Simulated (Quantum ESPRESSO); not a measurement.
# Ag (Silver): electron-phonon coupling, part 2 of 3

How strong is the electron-phonon coupling in Ag (Silver)?

Quantum ESPRESSO 7.5; DFT PBEsol, scalar-relativistic, plane waves, PseudoDojo norm-conserving pseudopotentials.

So far. Step 2 (A first look): No gap opens on this mesh, so smearing is kept; the start stands at -2.2 GPa. Step 4 (Self-consistent run for the response): The cell stands at -0.19 GPa, close enough for phonons. The relaxed cell has a = 4.055 Å (conventional setting).

**7. Phonons on a q mesh**

Linear response treats each wavevector in the unit cell, with no supercell; the 4×4×4 mesh fixes the range of the force constants to be had. The change of the potential is kept for the electron-phonon matrix elements.

File ph.in:

```
phonons
 &inputph
    prefix='x',
    outdir='./tmp',
    fildyn='x.dyn',
    tr2_ph=1.0d-18,
    alpha_mix(1)=0.4,
    nmix_ph=8,
    ldisp=.true.,
    nq1=4,
    nq2=4,
    nq3=4,
    electron_phonon='interpolated',
    fildvscf='dvscf',
    el_ph_sigma=0.005,
    el_ph_nsigma=10,
 /
```

The run is started by

```
$ OMP_NUM_THREADS=1 mpirun -n 4 ph.x -nk 4 -in ph.in > ph.out
```

Numbers of over 12 decimals in the logs are rounded to 6 here.

Output:

```text
[banners, grids, parts of the stress and lines that vanish by symmetry left out]
[banner, memory and clock lines left out]
Program PHONON v.7.5

     ./tmp/x.save/

     IMPORTANT: XC functional enforced from input :
     Exchange-correlation= PBESOL
                           (   1   4  10   8   0   0   0)
     Any further DFT definition will be discarded
     Please, verify this is what you really want

     G-vector sticks info

     Reading collected, re-writing distributed wavefunctions in ./tmp/

     Dynamical matrices for ( 4, 4, 4)  uniform grid of q-points
     (   8 q-points):
       N         xq(1)         xq(2)         xq(3)
       1   0.000000000   0.000000000   0.000000000
       2   0.176776695   0.176776695  -0.176776695
[...]
Number and degeneracy of irreps per q-point
       N         xq(1)         xq(2)         xq(3)   N irreps
       1   0.000000000   0.000000000   0.000000000       1
        3
       2   0.176776695   0.176776695  -0.176776695       2
        1   2
[...]
1   2
[...]
1   2
[...]
No degeneracy
[...]
No degeneracy
       7  -0.707106781   0.000000000   0.000000000       2
        1   2
       8  -0.707106781   0.353553391   0.000000000       2
        1   2

     Saving dvscf to file. Distribute only q points, not irreducible representations.

     Calculation of q =    0.0000000   0.0000000   0.0000000

     phonons

     bravais-lattice index     =            0
     lattice parameter (alat)  =       5.4179  a.u.
     unit-cell volume          =     112.4521 (a.u.)^3
     number of atoms/cell      =            1
     number of atomic types    =            1
     kinetic-energy cut-off    =      82.0000  Ry
     charge density cut-off    =     328.0000  Ry
     convergence threshold     =      1.0E-18
     beta                      =       0.4000
     number of iterations used =            8
     Exchange-correlation= PBESOL
                           (   1   4  10   8   0   0   0)

     celldm(1)=    5.41786  celldm(2)=    0.00000  celldm(3)=    0.00000
     celldm(4)=    0.00000  celldm(5)=    0.00000  celldm(6)=    0.00000

     crystal axes: (cart. coord. in units of alat)
               a(1) = (  0.0000  0.7071  0.7071 )
               a(2) = (  0.7071  0.0000  0.7071 )
               a(3) = (  0.7071  0.7071  0.0000 )

     reciprocal axes: (cart. coord. in units 2 pi/alat)
               b(1) = ( -0.7071  0.7071  0.7071 )
               b(2) = (  0.7071 -0.7071  0.7071 )
               b(3) = (  0.7071  0.7071 -0.7071 )

     Atoms inside the unit cell:

     Cartesian axes

     site n.  atom      mass           positions (alat units)
        1  Ag    107.8682   tau(    1) = (    0.00000    0.00000    0.00000  )

     Computing dynamical matrix for
                    q = (   0.0000000   0.0000000   0.0000000 )

     49 Sym.Ops. (with q -> -q+G )

     G cutoff =  243.8760  (  11191 G-vectors)     FFT grid: ( 32, 32, 32)

     number of k points=   145  Marzari-Vanderbilt smearing, width (Ry)=  0.0200

     PseudoPot. # 1 for Ag read from file:
     ./pseudo/Ag.upf
     Pseudo is Norm-conserving + core correction, Zval = 19.0

     Mode symmetry, O_h (m-3m)  point group:

     Atomic displacements:
     There are    1 irreducible representations

     Representation     1      3 modes -  To be done

     Alpha used in Ewald sum =   2.8000

     Representation #   1 modes #   1   2   3

     Self-consistent Calculation
      iter #   1   av.it.:   8.5
      thresh= 1.000E-02 alpha_mix =  0.400 |ddv_scf|^2 =  1.841E-05
      iter #   2   av.it.:  11.0
      thresh= 4.291E-04 alpha_mix =  0.400 |ddv_scf|^2 =  1.936E-06
[...]
End of self-consistent calculation

     Convergence has been achieved

     Number of q in the star =    1
     List of q in the star:
[...]
Diagonalizing the dynamical matrix

     q = (    0.000000000   0.000000000   0.000000000 )

 **************************************************************************
     freq (    1) =      -0.711693 [THz] =     -23.739535 [cm-1]
     freq (    2) =      -0.711693 [THz] =     -23.739535 [cm-1]
     freq (    3) =      -0.711693 [THz] =     -23.739535 [cm-1]
 **************************************************************************

     Mode symmetry, O_h (m-3m)  point group:

     freq (   1-   3) =        -23.7  [cm-1]   --> T_1u G_15  G_4- I
     Electron-phonon interaction  ...

     [... narrower broadenings left out ...]
     Gaussian Broadening:   0.020 Ry, ngauss=   0
     DOS =  1.787302 states/spin/Ry/Unit Cell at Ef= 17.794574 eV
     lambda(    1)= -0.0000   gamma=    0.00 GHz
     lambda(    2)= -0.0000   gamma=    0.00 GHz
     lambda(    3)= -0.0000   gamma=    0.00 GHz
     [... wider broadenings left out ...]

     Number of q in the star =    1
     List of q in the star:
[...]
Calculation of q =    0.1767767   0.1767767  -0.1767767
     [... set-up and bands at k+q left out ...]

     Mode symmetry, C_3v (3m)   point group:

     Atomic displacements:
     There are    2 irreducible representations

     Representation     1      1 modes -  To be done

[...]
Message from routine init_vloc:
     Interpolation table for Vloc re-allocated

     Alpha used in Ewald sum =   2.8000

     Representation #   1 mode #   1

     Self-consistent Calculation

[...]
[... iterations left out ...]
[...]
End of self-consistent calculation

     Convergence has been achieved

     Representation #   2 modes #   2   3

[...]
[... iterations left out ...]
[...]
Convergence has been achieved

[...]
Diagonalizing the dynamical matrix

     q = (    0.176776695   0.176776695  -0.176776695 )

[...]
freq (    1) =       1.460415 [THz] =      48.714204 [cm-1]
     freq (    2) =       1.460415 [THz] =      48.714204 [cm-1]
     freq (    3) =       3.805053 [THz] =     126.922913 [cm-1]
[...]
Mode symmetry, C_3v (3m)   point group:

     freq (   1-   2) =         48.7  [cm-1]   --> E    L_3
     freq (   3-   3) =        126.9  [cm-1]   --> A_1  L_1
     Electron-phonon interaction  ...

     [... narrower broadenings left out ...]
     Gaussian Broadening:   0.020 Ry, ngauss=   0
     DOS =  1.787302 states/spin/Ry/Unit Cell at Ef= 17.794574 eV
     lambda(    1)=  0.0890   gamma=    0.32 GHz
     lambda(    2)=  0.0900   gamma=    0.33 GHz
     lambda(    3)=  0.0302   gamma=    0.75 GHz
     [... wider broadenings left out ...]

[...]
[... set-up and bands at k+q left out ...]

     Mode symmetry, D_3d (-3m)  point group:

[...]
Representation #   1 mode #   1

[...]
Convergence has been achieved

     Representation #   2 modes #   2   3

[...]
Convergence has been achieved

[...]
q = (   -0.353553391  -0.353553391   0.353553391 )

[...]
freq (    1) =       2.251096 [THz] =      75.088477 [cm-1]
     freq (    2) =       2.251096 [THz] =      75.088477 [cm-1]
     freq (    3) =       5.292121 [THz] =     176.526162 [cm-1]
[...]
Mode symmetry, D_3d (-3m)  point group:

     freq (   1-   2) =         75.1  [cm-1]   --> E_u  L_3'
     freq (   3-   3) =        176.5  [cm-1]   --> A_2u L_2'
[...]
lambda(    1)=  0.0227   gamma=    0.20 GHz
     lambda(    2)=  0.0241   gamma=    0.21 GHz
     lambda(    3)=  0.0176   gamma=    0.84 GHz
[...]
Mode symmetry, C_4v (4mm)  point group:

[...]
Convergence has been achieved

     Representation #   2 modes #   2   3

[...]
Convergence has been achieved

[...]
q = (    0.353553391   0.000000000   0.000000000 )

[...]
freq (    1) =       2.370410 [THz] =      79.068380 [cm-1]
     freq (    2) =       2.370410 [THz] =      79.068380 [cm-1]
     freq (    3) =       3.842060 [THz] =     128.157313 [cm-1]
[...]
Mode symmetry, C_4v (4mm)  point group:

     freq (   1-   2) =         79.1  [cm-1]   --> E    G_5 D_5
     freq (   3-   3) =        128.2  [cm-1]   --> A_1  G_1 D_1
[...]
lambda(    1)=  0.0391   gamma=    0.37 GHz
     lambda(    2)=  0.0364   gamma=    0.35 GHz
     lambda(    3)=  0.0579   gamma=    1.46 GHz
[...]
Mode symmetry, C_s (m)     point group:

[...]
Convergence has been achieved

[...]
Convergence has been achieved

[...]
Convergence has been achieved

[...]
q = (   -0.176776695  -0.530330086   0.530330086 )

[...]
freq (    1) =       2.853561 [THz] =      95.184545 [cm-1]
     freq (    2) =       3.412158 [THz] =     113.817333 [cm-1]
     freq (    3) =       4.882230 [THz] =     162.853670 [cm-1]
[...]
Mode symmetry, C_s (m)     point group:

     freq (   1-   1) =         95.2  [cm-1]   --> A''
     freq (   2-   2) =        113.8  [cm-1]   --> A'
     freq (   3-   3) =        162.9  [cm-1]   --> A'
[...]
lambda(    1)=  0.0688   gamma=    0.96 GHz
     lambda(    2)=  0.0592   gamma=    1.18 GHz
     lambda(    3)=  0.0245   gamma=    0.99 GHz
[...]
Mode symmetry, C_2v (mm2)  point group:

[...]
Convergence has been achieved

[...]
Convergence has been achieved

[...]
Convergence has been achieved

[...]
q = (    0.000000000  -0.353553391   0.353553391 )

[...]
freq (    1) =       2.216924 [THz] =      73.948634 [cm-1]
     freq (    2) =       3.449805 [THz] =     115.073116 [cm-1]
     freq (    3) =       4.574041 [THz] =     152.573581 [cm-1]
[...]
Mode symmetry, C_2v (mm2)  point group:

     freq (   1-   1) =         73.9  [cm-1]   --> B_1  D_3  S_3
     freq (   2-   2) =        115.1  [cm-1]   --> B_2  D_4  S_4
     freq (   3-   3) =        152.6  [cm-1]   --> A_1  D_1  S_1
[...]
lambda(    1)=  0.0230   gamma=    0.19 GHz
     lambda(    2)=  0.0334   gamma=    0.68 GHz
     lambda(    3)=  0.0435   gamma=    1.55 GHz
[...]
Calculation of q =   -0.7071068   0.0000000   0.0000000
     [... set-up and bands at k+q left out ...]

     Mode symmetry, D_4h(4/mmm) point group:

     Atomic displacements:
     There are    2 irreducible representations

[...]
Alpha used in Ewald sum =   2.8000

     Representation #   1 mode #   1

[...]
Convergence has been achieved

     Representation #   2 modes #   2   3

[...]
Convergence has been achieved

[...]
Diagonalizing the dynamical matrix

     q = (   -0.707106781   0.000000000   0.000000000 )

[...]
freq (    1) =       3.447284 [THz] =     114.989023 [cm-1]
     freq (    2) =       3.447284 [THz] =     114.989023 [cm-1]
     freq (    3) =       5.237568 [THz] =     174.706460 [cm-1]
[...]
Mode symmetry, D_4h(4/mmm) point group:

     freq (   1-   2) =        115.0  [cm-1]   --> E_u  X_5' M_5'
     freq (   3-   3) =        174.7  [cm-1]   --> A_2u X_4' M_4'
     Electron-phonon interaction  ...

     [... narrower broadenings left out ...]
     Gaussian Broadening:   0.020 Ry, ngauss=   0
     DOS =  1.787302 states/spin/Ry/Unit Cell at Ef= 17.794574 eV
     lambda(    1)=  0.0200   gamma=    0.41 GHz
     lambda(    2)=  0.0231   gamma=    0.47 GHz
     lambda(    3)=  0.0323   gamma=    1.51 GHz
     [... wider broadenings left out ...]

[...]
Calculation of q =   -0.7071068   0.3535534   0.0000000
     [... set-up and bands at k+q left out ...]

     Mode symmetry, D_2d (-42m) point group:

     Atomic displacements:
     There are    2 irreducible representations

     Representation     1      1 modes -  To be done

     Representation     2      2 modes -  To be done

     Alpha used in Ewald sum =   2.8000

     Representation #   1 mode #   1

     Self-consistent Calculation

[...]
[... iterations left out ...]
[...]
End of self-consistent calculation

     Convergence has been achieved

     Representation #   2 modes #   2   3

     Self-consistent Calculation

      iter #   1   av.it.:   9.3
      thresh= 1.000E-02 alpha_mix =  0.400 |ddv_scf|^2 =  2.207E-04

      [... iterations left out ...]
      iter #  10   av.it.:  12.8
      thresh= 7.847E-10 alpha_mix =  0.400 |ddv_scf|^2 =  7.476E-19

     End of self-consistent calculation

     Convergence has been achieved

     Number of q in the star =    6
     List of q in the star:
[...]
Diagonalizing the dynamical matrix

     q = (   -0.707106781   0.353553391   0.000000000 )

 **************************************************************************
     freq (    1) =       3.343226 [THz] =     111.518025 [cm-1]
     freq (    2) =       4.345987 [THz] =     144.966531 [cm-1]
     freq (    3) =       4.345987 [THz] =     144.966531 [cm-1]
 **************************************************************************

     Mode symmetry, D_2d (-42m) point group:

     freq (   1-   1) =        111.5  [cm-1]   --> B_2  X_3  W_2
     freq (   2-   3) =        145.0  [cm-1]   --> E    X_5  W_3
     Electron-phonon interaction  ...

     [... narrower broadenings left out ...]
     Gaussian Broadening:   0.020 Ry, ngauss=   0
     DOS =  1.787302 states/spin/Ry/Unit Cell at Ef= 17.794574 eV
     lambda(    1)=  0.0889   gamma=    1.70 GHz
     lambda(    2)=  0.0372   gamma=    1.20 GHz
     lambda(    3)=  0.0373   gamma=    1.20 GHz
     [... wider broadenings left out ...]

     Number of q in the star =    6
     List of q in the star:
[...]
5   0.353553391  -0.000000000  -0.707106781
          6  -0.353553391   0.000000000   0.707106781


[key lines of the parts left out:]
the Fermi energy is    17.6936 ev
```

Wall time 54 min (4 MPI ranks of Arm Neoverse V1, shared host); 3.6 h of CPU time.

Read from the output:

```
largest acoustic frequency at the zone centre before the sum rule  : -23.74 cm⁻¹
lowest mode on the q mesh (acoustic ones at the zone centre apart) : 48.71 cm⁻¹
```

Frequencies (cm⁻¹) at each irreducible wavevector; negative means imaginary. Frequencies by wavevector:

| q (fractions) | star | mode 1 | mode 2 | mode 3 |
| --- | --- | --- | --- | --- |
| 0 0 0 | 1 | -23.74 | -23.74 | -23.74 |
| 0 0 0.25 | 8 | 48.71 | 48.71 | 126.9 |
| 0 0 -0.5 | 4 | 75.09 | 75.09 | 176.5 |
| 0 0.25 0.25 | 6 | 79.07 | 79.07 | 128.2 |
| 0 0.25 -0.5 | 24 | 95.18 | 113.8 | 162.8 |
| 0 0.25 -0.25 | 12 | 73.95 | 115.1 | 152.6 |
| 0 -0.5 -0.5 | 3 | 115 | 115 | 174.7 |
| 0.25 -0.5 -0.25 | 6 | 111.5 | 145 | 145 |

Couplings of single modes at a Gaussian broadening of 0.02 Ry, as ph.x prints them; it sets λ to zero for modes under 20 cm⁻¹. Mode couplings:

| q (fractions) | mode | frequency (cm⁻¹) | λ | linewidth γ (GHz) |
| --- | --- | --- | --- | --- |
| 0 0 0.25 | 1 | 48.71 | 0.089 | 0.32 |
| 0 0 0.25 | 2 | 48.71 | 0.09 | 0.33 |
| 0 0 0.25 | 3 | 126.9 | 0.0302 | 0.75 |
| 0 0 -0.5 | 1 | 75.09 | 0.0227 | 0.2 |
| 0 0 -0.5 | 2 | 75.09 | 0.0241 | 0.21 |
| 0 0 -0.5 | 3 | 176.5 | 0.0176 | 0.84 |
| 0 0.25 0.25 | 1 | 79.07 | 0.0391 | 0.37 |
| 0 0.25 0.25 | 2 | 79.07 | 0.0364 | 0.35 |
| 0 0.25 0.25 | 3 | 128.2 | 0.0579 | 1.46 |
| 0 0.25 -0.5 | 1 | 95.18 | 0.0688 | 0.96 |
| 0 0.25 -0.5 | 2 | 113.8 | 0.0592 | 1.18 |
| 0 0.25 -0.5 | 3 | 162.8 | 0.0245 | 0.99 |
| 0 0.25 -0.25 | 1 | 73.95 | 0.023 | 0.19 |
| 0 0.25 -0.25 | 2 | 115.1 | 0.0334 | 0.68 |
| 0 0.25 -0.25 | 3 | 152.6 | 0.0435 | 1.55 |
| 0 -0.5 -0.5 | 1 | 115 | 0.02 | 0.41 |
| 0 -0.5 -0.5 | 2 | 115 | 0.0231 | 0.47 |
| 0 -0.5 -0.5 | 3 | 174.7 | 0.0323 | 1.51 |
| 0.25 -0.5 -0.25 | 1 | 111.5 | 0.0889 | 1.7 |
| 0.25 -0.5 -0.25 | 2 | 145 | 0.0372 | 1.2 |
| 0.25 -0.5 -0.25 | 3 | 145 | 0.0373 | 1.2 |

The acoustic modes at Γ come out as far as 23.7 cm⁻¹ from zero, where they should vanish, a sizeable error of basis and grid or of the response kernel of this functional.

**8. Fourier transform to real space**

The dynamical matrices of the mesh are Fourier-transformed to force constants in real space.

File q2r.in:

```
 &input
    fildyn='x.dyn',
    zasr='crystal',
    flfrc='x.fc',
    la2F=.true.,
 /
```

The run is started by

```
$ q2r.x < q2r.in > q2r.out
```

Output:

```text
[banners, grids, parts of the stress and lines that vanish by symmetry left out]
[banner, memory and clock lines left out]
Program Q2R v.7.5

  reading grid info from file x.dyn0

  reading force constants from file x.dyn1
  Dielectric Tensor not found
  nqs=            1
 q=   0.00000000  0.00000000  0.00000000
  reading force constants from file x.dyn2
  nqs=            8
 q=   0.17677670  0.17677670 -0.17677670
[...]
reading force constants from file x.dyn7
  nqs=            3
[...]
reading force constants from file x.dyn8
  nqs=            6
[...]
q=   0.35355339 -0.00000000 -0.70710678
 q=  -0.35355339  0.00000000  0.70710678

      q-space grid ok, #points =   64

      fft-check success (sum of imaginary terms < 10^-12)

   Preparing gamma for a2F

 Broadening =      0.005
      q-space grid ok, #points =   64

      fft-check success (sum of imaginary terms < 10^-12)

 Broadening =      0.010
[...]
Broadening =      0.045
      q-space grid ok, #points =   64

      fft-check success (sum of imaginary terms < 10^-12)

 Broadening =      0.050
      q-space grid ok, #points =   64

      fft-check success (sum of imaginary terms < 10^-12)
```

Elapsed: 0.47 s, on 1 thread.

**9. Dispersion**

From the force constants any wavevector is cheap; points of the mesh come back as solved, but for the sum rule and, in polar crystals, the LO-TO term at Γ; the rest is interpolation.

File matdyn.in:

```
 &input
    asr='crystal',
    flfrc='x.fc',
    flfrq='x.freq',
    flvec='x.modes',
    q_in_band_form=.true.,
    q_in_cryst_coord=.true.,
 /
8
  0.0000000   0.0000000   0.0000000  12  ! GAMMA
  0.5000000   0.0000000   0.5000000  12  ! X
  0.6250000   0.2500000   0.6250000   1  ! U
  0.3750000   0.3750000   0.7500000  12  ! K
  0.0000000   0.0000000   0.0000000  12  ! GAMMA
  0.5000000   0.5000000   0.5000000  12  ! L
  0.5000000   0.2500000   0.7500000  12  ! W
  0.5000000   0.0000000   0.5000000   1  ! X
```

The run is started by

```
$ matdyn.x -in matdyn.in > matdyn.out
```

Output:

```text
[banner, memory and clock lines left out]
Program MATDYN v.7.5

 mass for atomic type   1 not given; uses mass from file x.fc
 Norm of the difference between old and new effective charges:    0.000000

 Norm of the difference between old and new force-constants:   0.000996161

     Message from routine matdyn:
     Z* not found in file x.fc, TO-LO splitting at q=0 will be absent!
     Message from routine matdyn:
     Z* not found in file x.fc, TO-LO splitting at q=0 will be absent!

Note: The following floating-point exceptions are signalling: IEEE_UNDERFLOW_FLAG
```

It took 0.46 s on 1 thread.

Read from the output:

```yaml
lowest_frequency_on_the_path: 0 cm⁻¹
mean_frequency: 112.2 cm⁻¹
debye_temperature_second_moment: 219 K
logarithmic_mean_frequency: 105.2 cm⁻¹
```

Matdyn.x, sum rule crystal. Phonon branches along the path, in cm⁻¹:

| point | branch 1 | branch 2 | branch 3 |
| --- | --- | --- | --- |
| Γ | 0 | 0 | 0 |
| X | 115 | 115 | 175 |
| U | 102 | 136 | 158 |
| jump to K | 102 | 136 | 158 |
| Γ | 0 | 0 | 0 |
| L | 75 | 75 | 176 |
| W | 112 | 145 | 145 |
| X | 115 | 115 | 175 |

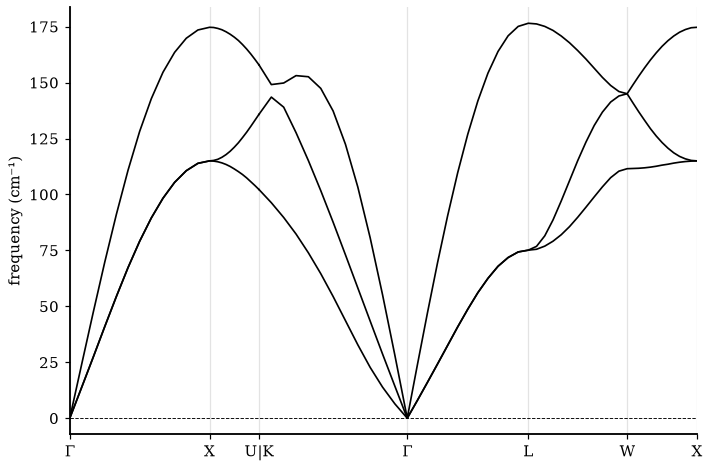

Phonon branches along the path.

Lowest modes at the softest wavevector of the mesh; phase exp(i q.(R + tau)). Modes at q = (0.000, 0.000, 0.250):

| mode | frequency (cm⁻¹) |
| --- | --- |
| 1 | 48.7 |
| 2 | 48.7 |
| 3 | 126.9 |

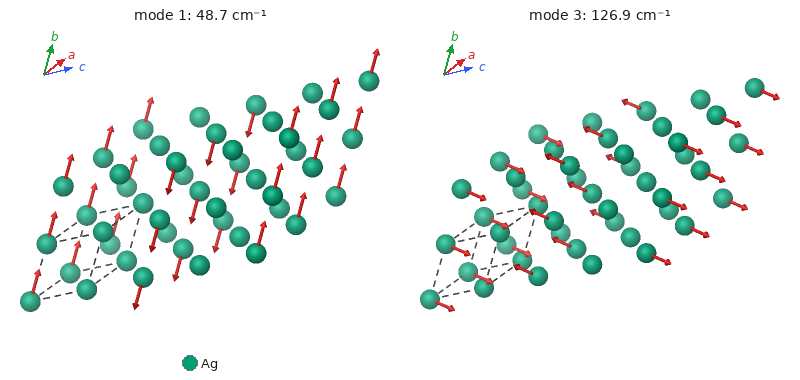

Displacement patterns of modes 1 and 3 at q = (0.000, 0.000, 0.250); arrows are exaggerated. 2×2×4 cells are drawn. The axes are those of the cell as run, not the conventional ones. Some periodic images of atoms are drawn too.

Force constants by pair (phonopy on the run's constants); pairs near half the supercell's span include their periodic images. Pair force constants, by row:

| atom | neighbour | distance (Å) | third of the trace (eV/Å²) | along the pair's line (eV/Å²) |
| --- | --- | --- | --- | --- |
| Ag1 | itself | 0 | 5.53 | – |
| Ag1 | Ag | 2.867 | -0.452 | -1.619 |
| Ag1 | Ag | 4.055 | 0 | -0.0638 |
| Ag1 | Ag | 4.966 | -0.0122 | -0.0403 |
| Ag1 | Ag | 5.734 | 0.0122 | 0.0295 |
| Ag1 | Ag | 6.411 | 0.0055 | 0.0107 |
| Ag1 | Ag | 7.023 | 0.0096 | 0.0096 |

Harmonic mean-square displacement, third of the trace. Mean-square displacements:

| T (K) | Ag1 U_eq (Å²) |
| --- | --- |
| 0 | 0.00162 |
| 100 | 0.0035 |
| 300 | 0.00955 |
| 600 | 0.01892 |

Mode patterns, pair constants, displacements and means over the zone were worked out by phonopy from the force constants of q2r.x.

All branches are real along the path.

(Part 2 of 3 ends here.)

[Host names and launcher messages were left out of these logs when they were recorded.]

[Logs are printed without paths, hosts, clocks, repeated set-up lines and the standing remarks that a program may print on its own settings, such as how far it seeks lower states.]

[Hosts, paths, dates, database ids (printed as entryN), source tags and the programs' standing remarks are cut or masked in the printed files.]
